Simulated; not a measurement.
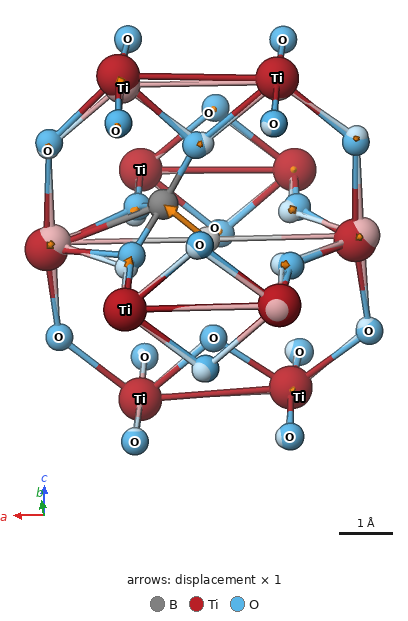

This is a relaxation of a defect cell of composition B$_{2}$Ti$_{22}$O$_{48}$. The starting structure is drawn faded, the final one solid; orange arrows show the displacements, at their true length.

Style: ball-and-stick. Shown: the atoms within 4.2 Å of the atom that moves most (axes of the cell of the calculation, reduced to other axes (origin shifted)), from a free direction. Lengths and directions refer to the drawn axes.

Theory: DFT, PBEsol, PAW, plane waves. Settings: plane-wave cutoff 420 eV; k-point mesh 1 × 1 × 1; mesh shifted by (0.25, 0.25, 0.25); collinear spin; atoms relaxed in a fixed cell; force threshold 0.03 eV/Å; at most 80 steps.

### Which element moves most?

Boron: up to 1.09 Å, against 0.25 Å for oxygen.

### Describe the change and its energy.

Over 10 geometry steps the energy falls by 8.823 eV per cell of the calculation. Largest force component: 2.2 eV/Å at the start, 0.021 eV/Å at the end. The largest move is that of a B atom, 1.09 Å along [3 2 2]. Largest moves by element: B 1.09 Å, O 0.25 Å, Ti 0.24 Å. The lattice vectors keep their values. Some distances before and after: B–O 1.944 → 2.894 Å, B–O 1.975 → 2.898 Å, B–O 2.027 → 2.916 Å, B–Ti 2.928 → 3.703 Å. New bonds form: B–O (1.91 → 1.39 Å), B–O (1.92 → 1.39 Å), B–O (1.96 → 1.39 Å). Bond angles that change, for instance: Ti–O–Ti 131.1° → 143.6°, Ti–O–Ti 131.7° → 143.7°, Ti–O–Ti 130.5° → 121.8°. The program noted that the starting moments weren't kept.

The PBEsol relaxation behind this (72 atoms in its input) took 21 s on one NVIDIA GB300 GPU, with 8 threads of Arm Neoverse V2. The command was `dft run in.yaml --threads 8 --pin off --max-ram 118750MiB --runs-dir r --events-out ev --progress --plain --backend cuda --devices 0,`. The host was shared, and the program was a development build.
